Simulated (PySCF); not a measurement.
## Single-point calculation of C2H2Cl4

System: C2H2Cl4 (1,1,2,2-tetrachloroethane), SMILES ClC(Cl)C(Cl)Cl.
Method: BHLYP/cc-pVDZ, RKS (PySCF 2.14.0).

The geometry comes from this level: GFN2-xTB.

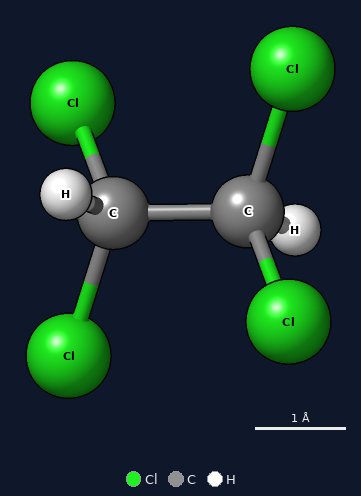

Fig. 1: The structure as given in the input (ball-and-stick view, seen at a tilt).

**Input file (run.py)**
```python
from pyscf import gto, dft

mol = gto.Mole()
mol.atom = '''
Cl  -0.179820  -2.075710   0.532860
C    0.548010  -0.503240   0.150800
Cl   1.605730  -0.667510  -1.265210
C   -0.548240   0.502390  -0.150580
Cl   0.180660   2.075580  -0.534090
Cl  -1.605100   0.668740   1.265750
H    1.159670  -0.192970   1.001210
H   -1.160900   0.192740  -1.000730
'''
mol.max_memory = 1860
mol.basis = 'cc-pvdz'
mol.verbose = 3
mol.build()

mf = dft.RKS(mol)
mf.xc = 'bhandhlyp'
mf.conv_tol = 1e-10
mf.grids.level = 5
mf.kernel()
if not mf.converged:
    mf = mf.newton().run(mf.mo_coeff, mf.mo_occ)

e_final = mf.e_tot
print('Final energy', e_final)
```

Run as:
```bash
OMP_NUM_THREADS=1 python run.py
```

**Log**
```
[file] SyntaxWarning: invalid escape sequence '\W'
  S = {(paw_set(r)[0], bool(re.search(r"spin_orbit\W+true|paw_fr", str((r.get("files") or {}).get("input") or "")) or re.search("(?i)spin.orbit\W+(value\W+)?(true|yes)|value\W+spin-orbit", json.dumps(r.get("inputs"), default=str)))) for r in records}
converged SCF energy = -1918.17411822486
Final energy -1918.1741182248638
```

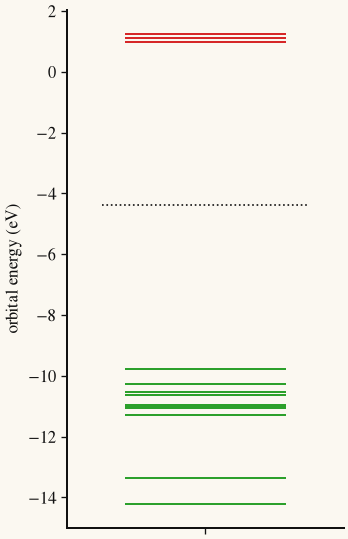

Fig. 2: Orbital energies near the frontier; the dotted line parts filled from empty levels, and levels within 0.02 eV of each other stand side by side. Highest filled −9.77 eV, lowest empty 0.99 eV, 10.76 eV apart.

**Key numbers**

- outcome: converged
- total energy: −1918.174118 hartree
- basis functions: 110
- HOMO: −9.77 eV
- LUMO: 0.99 eV
- dipole moment: 0.01 D
- hardware: 1 thread of Intel Xeon (Granite Rapids), 32 GiB of memory available, shared host
- wall time: 21 s
- peak memory: 0.61 GiB
